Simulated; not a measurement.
## Electronic structure of RbLuSe₂ in real space

Input file:

```
crystal:
  lattice:
    - [2.1253162753, 1.2270519237, 8.1328078033]
    - [-2.1253162753, 1.2270519237, 8.1328078033]
    - [0.0, -2.4541038474, 8.1328078033]
  atoms:
    - { symbol: Rb, position: [0.5, 0.5, 0.5] }
    - { symbol: Lu, position: [0.0, 0.0, 0.0] }
    - { symbol: Se, position: [0.2691517632, 0.2691517632, 0.2691517632] }
    - { symbol: Se, position: [0.7308482368, 0.7308482368, 0.7308482368] }
basis:
  ecutwfc: 420
kpoints:
  mp_grid: { grid: [9, 9, 9] }
hamiltonian:
  xc: pbe
scf:
  occupations: { method: gaussian, width: 0.05 }
output:
  forces: true
  stress: true
  eigenvalues: true
  write_density: true
  write_potential: true
  elf: true
  volumetric_format: npy
```

Command:

```sh
dft run input.yaml --threads 4 --pin off --max-ram 10240MiB --backend cpu --events-out ev --progress --plain --runs-dir out
```

Below, planes, directions and counts refer to the conventional cell (a = 4.25 Å, b = 4.25 Å, c = 24.40 Å, α = 90.00°, β = 90.00°, γ = 120.00°).

Space group R-3m; a generated structure, not necessarily the stable one; built by placing these elements on a known structure type; computed pressure about −2 GPa in this cell.

Computed with an electronic-structure code, DFT PBE, scalar-relativistic, plane waves, PAW.

Core electrons are frozen (PAW), and the valence fields are smoothed inside the atomic spheres.

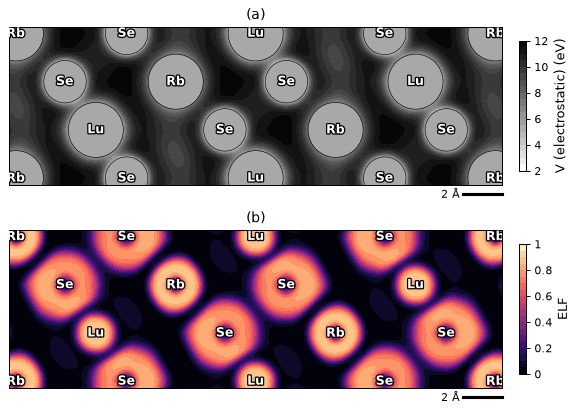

Figure 1. (a) electrostatic potential (local pseudopotential plus Hartree) felt by an electron; (b) electron localisation function on the (110) plane of the conventional cell. Grey discs cover the atomic cores in the potential map.

Question: Describe what can be read from this map.

Answer: The plane passes through Rb, Lu and Se nuclei.
Lu–Se (2.91 Å): the ELF is about 0.40 at the midpoint.
Rb–Se (3.50 Å): the ELF is about 0.10 at the midpoint; a largely ionic contact.
The features right at Rb and Lu lie inside the PAW spheres, where the map follows smoothed inner orbitals and isn't to be read closely.
Outside the cores the potential energy rises away from the atoms and is highest about 2.4 Å from the nearest atoms; its zero is arbitrary.

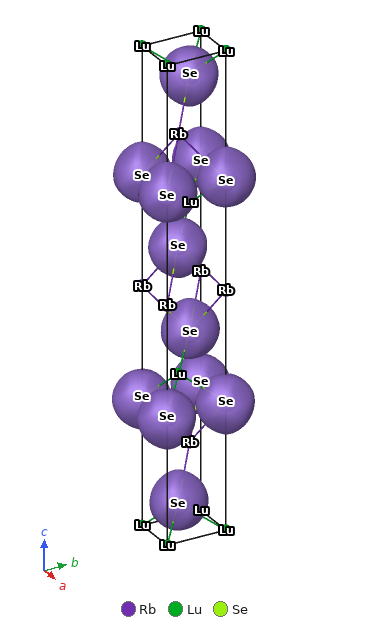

Figure 2. Isosurface of the electron localisation function at 0.65 (purple), seen slightly off an axis. Core shells and regions of very low density are left out. Sticks mark near contacts.

Question: Identify the bonds, lone pairs and shells in this picture.

Answer: At this value the surface marks out six regions wrapped around Se (the valence shell of each), counted in one cell of 12 atoms. Regions shared between cells count once.

Question: Metal or insulator at this level of theory?

Answer: It is gapped, with a Kohn–Sham gap of 2.1 eV on the k-point mesh (the band edges may lie off the mesh, which would make the gap smaller).

Run time: the PBE single point behind this (4 atoms in its input) took 11 s of wall time on 4 threads of Intel Xeon Platinum 8259CL (Skylake/Cascade Lake), with a peak memory of 0.75 GiB. The host was shared, and the program was a development build.
